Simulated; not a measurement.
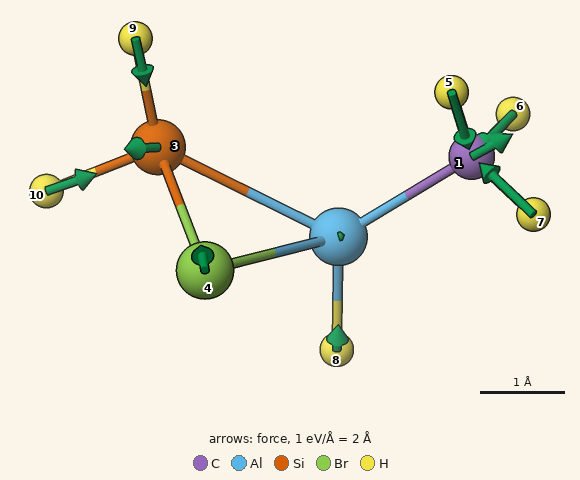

Starting geometry of CH6AlBrSi with the computed forces as green arrows. Style: ball-and-stick. Shown at a tilt.

The start comes from PBE-D4/def2-SVP.

Theory: RKS PBE0-D4/def2-TZVP.

Input file:
```yaml
crystal:
  periodic: [false, false, false]
  atoms:
    - {symbol: C, position_ang: [-1.630995, 0.670990, -0.559853]}
    - {symbol: Al, position_ang: [-0.377034, -0.776044, -0.121422]}
    - {symbol: Si, position_ang: [1.643480, -0.219960, 1.116260]}
    - {symbol: Br, position_ang: [1.958080, -0.259568, -1.271664]}
    - {symbol: H, position_ang: [-1.141486, 1.664771, -0.552238]}
    - {symbol: H, position_ang: [-2.461108, 0.700437, 0.176964]}
    - {symbol: H, position_ang: [-2.084998, 0.519061, -1.560352]}
    - {symbol: H, position_ang: [-0.631891, -2.340776, -0.321371]}
    - {symbol: H, position_ang: [2.109290, 1.166846, 1.486364]}
    - {symbol: H, position_ang: [2.699762, -1.176856, 1.610313]}
basis:
  gaussian: {orbitals: def2-TZVP}
hamiltonian: {xc: pbe0, dispersion: d4}
relax: {f_tol: 0.005, max_steps: 150}
```

Launched with:
```bash
dft run in.yaml --threads 4 --pin off --events-out ev --progress --plain --max-ram 10444MiB
```

### Is this structure relaxed? If not, where do the atoms go?

It isn't relaxed: the largest force vector, on H atoms, is 0.50 eV/Å. The final displacements follow the starting forces only in part (cosine between the two patterns 0.51). The largest move after the best rigid fit is that of H7, 0.050 Å. By element the largest moves are H 0.050 Å, Al 0.034 Å, Si 0.027 Å, Br 0.015 Å, C 0.013 Å. Among the contacts that change: Si3–Br4 2.409 → 2.367 Å, Si3–H10 1.508 → 1.488 Å, Al2–Si3 2.434 → 2.415 Å, C1–H5 1.108 → 1.092 Å. After 5 accepted moves (6 points after the start) the energy has fallen by 0.66 kcal/mol. The largest force component goes from 0.45 to 0.0014 eV/Å. The line search rejected the trial step at point 5 of the run, counted from 0. The run took 49 s on 4 threads of Arm Neoverse N1 (shared host).
